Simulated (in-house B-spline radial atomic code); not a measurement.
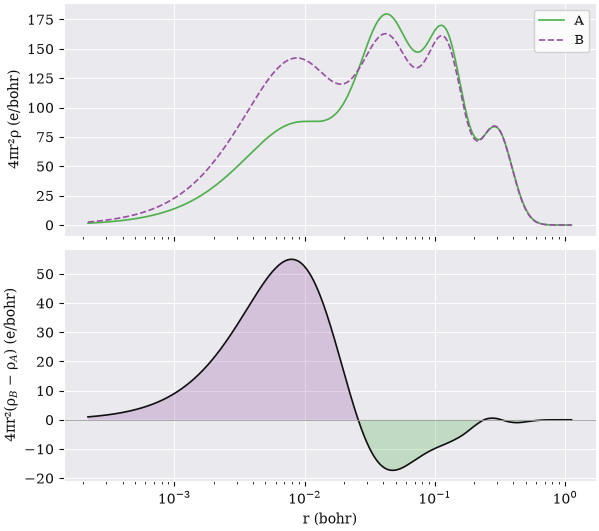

Two charge states of uranium were computed: U⁴⁷⁺ in 1s1 2s2 2p6 3s2 3p6 3d10 4s2 4p6 4d10; U⁴⁸⁺ in [He] 2s2 2p5 3s2 3p6 3d9 4s2 4p6 4d10 (2p1/2: 2, 2p3/2: 3, 3d3/2: 4, 3d5/2: 5). Theory: Dirac-Hartree-Fock, average of configuration, Fermi nucleus, basis-set limit (computed with an in-house B-spline radial code).

The plot shows both radial densities and the radial density of run B less that of run A; on the logarithmic r axis, areas aren't charges.

> Which run is A and which is B? Where does the charge move?

A is U⁴⁷⁺ in 1s1 2s2 2p6 3s2 3p6 3d10 4s2 4p6 4d10; B is U⁴⁸⁺ in [He] 2s2 2p5 3s2 3p6 3d9 4s2 4p6 4d10 (2p1/2: 2, 2p3/2: 3, 3d3/2: 4, 3d5/2: 5). B holds 0.82 electrons more than A where the difference is positive (most at r = 0.0080 bohr) and 1.8 electrons fewer where it is negative (most at r = 0.047 bohr), a net change of −1. The energy of B less that of A is −93.24 keV.

Of two timed runs behind this, the shorter took 0.55 s of wall time and the longer 0.57 s, on one thread (processor not recorded).
